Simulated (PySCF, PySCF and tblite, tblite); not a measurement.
# C₆H₉NS: a path driven as rotation about a bond, and NMR exchange, part 2 of 2

PySCF and tblite. Atoms count from 0. Earlier steps stand in the parts before.

### Step 9. Shieldings, end: PBE0/pcSseg-1

What the job is given:

```
{"job": {"kind": "nmr", "xc": "PBE0", "basis": "pcSseg-1", "pop": false}, "charge": 0, "multiplicity": 1}
C     -3.095028    -0.069913    -0.309258
N     -2.053311     0.514344     0.503488
C     -0.739384     0.204823     0.225896
C     -0.219668    -0.861664    -0.442266
C      1.197946    -0.869184    -0.441243
C      1.760140     0.175196     0.210643
C      3.197693     0.491321     0.422022
S      0.523247     1.227868     0.859658
H     -3.055097    -1.154413    -0.210707
H     -4.058547     0.276245     0.058629
H     -3.003681     0.187382    -1.372310
H     -2.199034     1.487596     0.731978
H     -0.810477    -1.621769    -0.918396
H      1.777298    -1.639394    -0.920380
H      3.813665    -0.260667    -0.065826
H      3.445556     1.469847     0.010212
H      3.439282     0.506598     1.485165
```

The program printed:

```text
coarse grid: 14784 points
cycle   1  E = -686.3446602543  dE =  1.340e+00  |g| = 4.414e-01  |ddm| = 4.013e+00
cycle   2  E = -686.3087089172  dE =  3.595e-02  |g| = 5.737e-01  |ddm| = 1.059e+00
cycle   3  E = -686.3933936409  dE = -8.468e-02  |g| = 1.203e-01  |ddm| = 7.189e-01
cycle   4  E = -686.3971314064  dE = -3.738e-03  |g| = 3.543e-02  |ddm| = 1.699e-01
cycle   5  E = -686.3973760266  dE = -2.446e-04  |g| = 1.485e-02  |ddm| = 4.431e-02
cycle   6  E = -686.3974299269  dE = -5.390e-05  |g| = 4.220e-03  |ddm| = 2.067e-02
cycle   7  E = -686.3974337004  dE = -3.773e-06  |g| = 1.838e-03  |ddm| = 5.277e-03
final grid: 138336 points
cycle   8  E = -686.4460846071  dE = -3.245e-05  |g| = 1.076e-02  |ddm| = 3.612e-02
cycle   9  E = -686.4460620819  dE =  2.253e-05  |g| = 1.429e-02  |ddm| = 2.418e-02
cycle  10  E = -686.4461131655  dE = -5.108e-05  |g| = 1.402e-03  |ddm| = 1.522e-02
cycle  11  E = -686.4461136361  dE = -4.706e-07  |g| = 4.604e-04  |ddm| = 1.823e-03
cycle  12  E = -686.4461136880  dE = -5.184e-08  |g| = 1.430e-04  |ddm| = 6.135e-04
cycle  13  E = -686.4461136927  dE = -4.743e-09  |g| = 3.092e-05  |ddm| = 1.452e-04
cycle  14  E = -686.4461136929  dE = -2.137e-10  |g| = 8.207e-06  |ddm| = 3.583e-05
converged SCF energy = -686.4461136929

GIAO shielding tensors (ppm)
atom      isotropic    diamagn.    paramagn.     s11        s22        s33       span
  0 C      152.619     244.030     -91.411    126.878    146.127    184.851     57.974
  1 N      193.417     324.396    -130.979    146.578    186.918    246.756    100.178
  2 C       23.835     260.243    -236.407    -46.827     18.541     99.792    146.619
  3 C       86.047     254.119    -168.073     29.337     74.534    154.269    124.931
  4 C       57.909     251.731    -193.822    -20.441     59.923    134.245    154.686
  5 C       55.335     268.817    -213.482    -26.513     70.634    121.883    148.396
  6 C      168.668     242.442     -73.775    154.806    160.620    190.577     35.770
  7 S      307.606    1059.519    -751.913    169.303    333.463    420.053    250.750
  8 H       28.703      29.069      -0.366     24.658     26.723     34.728     10.070
  9 H       28.808      26.665       2.143     24.012     26.869     35.544     11.532
 10 H       28.979      28.841       0.138     24.774     26.795     35.368     10.594
 11 H       28.670      34.488      -5.818     18.339     31.181     36.489     18.149
 12 H       26.176      33.488      -7.312     22.260     26.882     29.387      7.127
 13 H       25.305      32.984      -7.679     22.644     25.318     27.954      5.310
 14 H       29.380      27.735       1.645     24.704     28.004     35.431     10.727
 15 H       29.267      27.354       1.913     24.060     27.757     35.982     11.922
 16 H       29.219      27.133       2.086     24.010     27.597     36.050     12.040
```

Run time: 23 s. Hardware: 1 thread of Arm Neoverse V1, shared host; peak memory 0.84 GiB.

In short: HOMO -5.30 eV, LUMO 0.29 eV; dipole 1.41 D.

### Step 10. Single-point energy: PBE0/pcSseg-1

What the job is given:

```
{"job": {"kind": "sp", "xc": "PBE0", "basis": "pcSseg-1", "pop": false}, "charge": 0, "multiplicity": 1}
C     -2.755148    -0.906167     1.629090
N     -2.195951    -0.222723     0.476023
C     -0.813916    -0.384276     0.301766
C     -0.064627    -1.500690     0.105518
C      1.319603    -1.232499     0.003663
C      1.625840     0.084833     0.124270
C      2.964440     0.730724     0.062786
S      0.197085     1.039918     0.375422
H     -2.225579    -0.567813     2.519074
H     -3.804334    -0.629340     1.719366
H     -2.680033    -2.000859     1.575355
H     -2.713003    -0.443916    -0.368812
H     -0.485924    -2.488477     0.029456
H      2.058470    -1.997912    -0.157294
H      3.733036    -0.022580    -0.093837
H      3.006239     1.451583    -0.753287
H      3.177254     1.264155     0.988714
```

The program printed:

```text
coarse grid: 14784 points
cycle   1  E = -686.3460680082  dE =  1.305e+00  |g| = 4.217e-01  |ddm| = 4.015e+00
cycle   2  E = -686.3296735267  dE =  1.639e-02  |g| = 4.954e-01  |ddm| = 9.018e-01
cycle   3  E = -686.3897972615  dE = -6.012e-02  |g| = 1.102e-01  |ddm| = 5.720e-01
cycle   4  E = -686.3930418749  dE = -3.245e-03  |g| = 3.539e-02  |ddm| = 1.764e-01
cycle   5  E = -686.3933216243  dE = -2.797e-04  |g| = 1.171e-02  |ddm| = 4.245e-02
cycle   6  E = -686.3933509788  dE = -2.935e-05  |g| = 4.435e-03  |ddm| = 1.714e-02
cycle   7  E = -686.3933553359  dE = -4.357e-06  |g| = 1.614e-03  |ddm| = 5.527e-03
final grid: 138336 points
cycle   8  E = -686.4414671992  dE = -3.261e-05  |g| = 1.060e-02  |ddm| = 4.245e-02
cycle   9  E = -686.4414436483  dE =  2.355e-05  |g| = 1.424e-02  |ddm| = 2.443e-02
cycle  10  E = -686.4414946889  dE = -5.104e-05  |g| = 1.748e-03  |ddm| = 1.575e-02
cycle  11  E = -686.4414954804  dE = -7.915e-07  |g| = 4.204e-04  |ddm| = 2.234e-03
cycle  12  E = -686.4414955210  dE = -4.064e-08  |g| = 1.426e-04  |ddm| = 5.563e-04
cycle  13  E = -686.4414955257  dE = -4.659e-09  |g| = 3.678e-05  |ddm| = 1.610e-04
cycle  14  E = -686.4414955260  dE = -2.733e-10  |g| = 1.487e-05  |ddm| = 4.599e-05
converged SCF energy = -686.4414955260
```

It took 11 s on 1 thread of Arm Neoverse V1, shared host; peak memory 0.69 GiB.

Key values: HOMO -6.31 eV, LUMO -0.21 eV; dipole 1.33 D.

### Step 11. Barriers, rates and exchange

What the job is given:

```
{"job": {"smiles": "CNc1ccc(C)s1", "charge": 0, "mult": 1, "motion": "rotation", "what": "aryl amine", "atoms": [2, 1], "drives": [{"terms": [["t", [3, 2, 1, 0], 0.25], ["t", [3, 2, 1, 11], 0.25], ["t", [7, 2, 1, 0], 0.25], ["t", [7, 2, 1, 11], 0.25]], "by": 180, "n": 12}], "flip": [2, 1], "study": "path", "level": {"kind": "nmr", "xc": "PBE0", "basis": "pcSseg-1"}, "fields": [300, 360, 600], "first": 4, "seed": 510, "kind": "path"}, "charge": 0, "multiplicity": 1}
C     -2.844008     0.900337    -0.289863
N     -2.183150    -0.378131    -0.184958
C     -0.817682    -0.420733    -0.009657
C     -0.060823    -1.480489     0.393302
C      1.326569    -1.200482     0.379266
C      1.632995     0.056687    -0.021239
C      2.965787     0.700613    -0.166686
S      0.180895     0.951184    -0.401413
H     -2.395309     1.458569    -1.112165
H     -3.896797     0.735103    -0.510406
H     -2.758678     1.504417     0.622715
H     -2.674900    -1.059963     0.377140
H     -0.477037    -2.428432     0.683769
H      2.072131    -1.922514     0.663960
H      3.744238     0.003023     0.133886
H      3.142762     0.998644    -1.200565
H      3.036010     1.594199     0.454043
```

The program printed:

```text
stationary points (kcal/mol above the start)
  n  kind          group   xTB      DFT    lowest mode
  0  minimum      C1       0.00     0.00      71.0
  1  saddle       C1       3.16     1.33     -63.8
  2  saddle       C1       5.77     2.35    -105.5
  3  minimum      C1       0.33    -0.51      67.9

GFN2-xTB energies: T/K, barrier G, reaction G (kcal/mol), k forward, k back (1/s)
 150.00     3.33     0.41   4.46e+07   1.74e+08
 200.00     3.44     0.41   7.33e+08   2.03e+09
 250.00     3.57     0.40   3.99e+09   8.99e+09
 298.15     3.71     0.40    1.2e+10   2.38e+10
 350.00     3.88     0.40   2.86e+10   5.08e+10
 400.00     4.05     0.40   5.37e+10   8.87e+10
 500.00     4.42     0.40   1.33e+11   1.99e+11

PBE0/pcSseg-1 + D3(BJ) energies: T/K, barrier G, reaction G (kcal/mol), k forward, k back (1/s)
 150.00     1.49    -0.44   2.22e+10    5.1e+09
 200.00     1.60    -0.44    8.3e+10   2.75e+10
 250.00     1.73    -0.44   1.89e+11   7.81e+10
 298.15     1.88    -0.44   3.29e+11   1.56e+11
 350.00     2.04    -0.44   5.11e+11    2.7e+11
 400.00     2.22    -0.45   7.08e+11   4.05e+11
 500.00     2.59    -0.45   1.14e+12   7.25e+11
```

Barriers by level (kcal/mol; entropies in cal/(mol K)). Zero-point and thermal terms come from xTB in every row. ΔG‡ leaves symmetry out; the rate counts one path and all 2 saddles; effective ΔG‡, where given, is the barrier that would give that rate by Eyring's equation alone:

```
                 level   ΔE‡  with zero-point   ΔH‡   ΔS‡  ΔG‡ (298 K)  ΔE of reaction  k at 298 K (1/s)  effective ΔG‡
              GFN2-xTB  3.16             3.15  2.58  -3.8         3.71            0.33           1.2e+10           3.70
PBE0/pcSseg-1 + D3(BJ)  1.33             1.31  0.74  -3.8         1.88           -0.51           3.3e+11           1.74
```

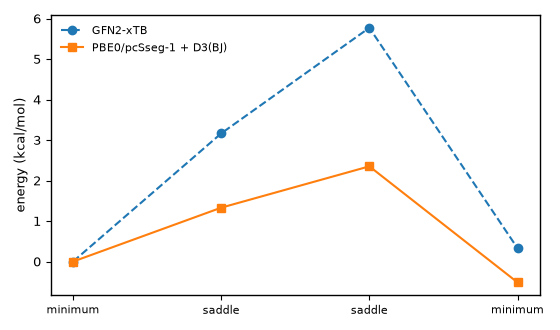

The xTB stationary points, at both levels.

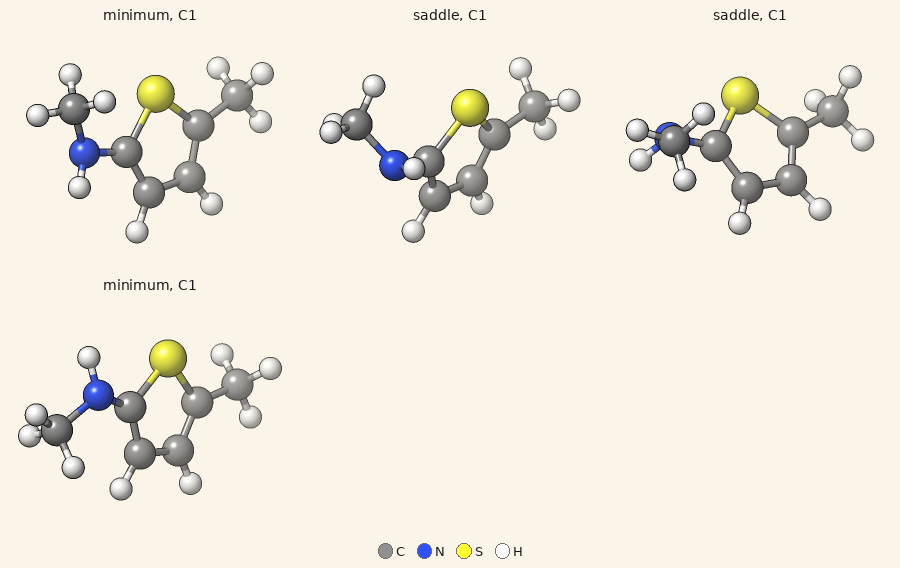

The stationary points in order.

Sites that the driver pairs across this motion, and where their lines would merge (no couplings; faster rotations or exchange between molecules can average them sooner):

```
nucleus                            sites: shielding (ppm)  proton frequency (MHz)  spread (Hz)  coalescence (K)  lines at 298 K
    ¹³C                          C3: 84.2; C3 (end): 86.0                     600          284         below 40               –
    ¹³C                        C0: 150.8; C0 (end): 152.6                     600          274         below 40               –
    ¹³C                          C2: 22.8; C2 (end): 23.8                     600          163         below 40               –
     ¹H                      H12: 25.96; H12 (end): 26.18                     600          130         below 40               –
    ¹⁵N                        N1: 192.0; N1 (end): 193.4                     600           86         below 40               –
     ¹H                      H13: 25.20; H13 (end): 25.30                     600           61         below 40               –
    ¹³C                          C4: 57.6; C4 (end): 57.9                     600           46         below 40               –
     ¹H  H14, H15, H16: 29.23; H14, H15, H16 (end): 29.29                     600           34         below 40               –
```

Rows that set an atom against itself at the end compare its shielding in the two forms.

### Step 12. Outcome

This closing draws on all 2 parts.

| quantity | value |
| --- | --- |
| barrier (PBE0/pcSseg-1 + D3(BJ)) | ΔE‡ 1.3, ΔG‡(298 K) 1.9 kcal/mol |
| barrier (GFN2-xTB) | ΔE‡ 3.2 kcal/mol |
| rate at 298 K | 3.3e+11 s⁻¹ |
| end of the path | -0.5 kcal/mol from the start |

DFT puts the top 1.3 kcal/mol above the start (xTB: 3.2); the rate from the DFT barrier is 3.3e+11 s⁻¹ at 298 K. An error of 1.4 kcal/mol changes that rate tenfold.
